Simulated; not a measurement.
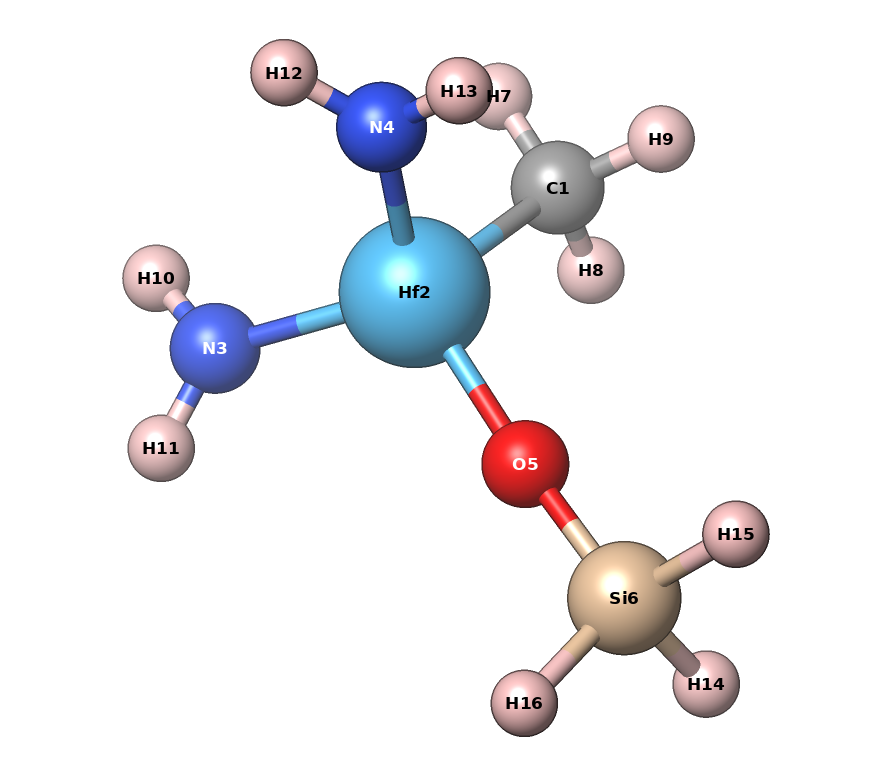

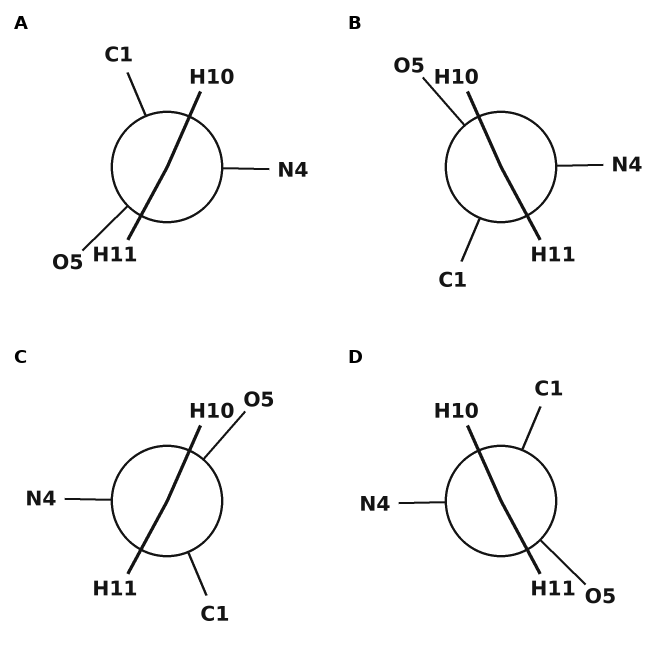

Distant atoms are faded towards the background colour. Bonds that would overlap in a projection are set slightly apart. Charge 0, singlet. The computed structure is the end point of a PBE0-D4/def2-TZVP optimisation.

### Which Newman projection shows the view along N3–Hf2, with N3 in front?

A. The torsion angle H10–N3–Hf2–O5 is −165°, antiperiplanar (anti).

The PBE0-D4/def2-TZVP relaxation behind this took 2 min (wall time) on one NVIDIA H100 GPU, with 2 threads of AMD EPYC 7R13. Shared host and GPU; development build.
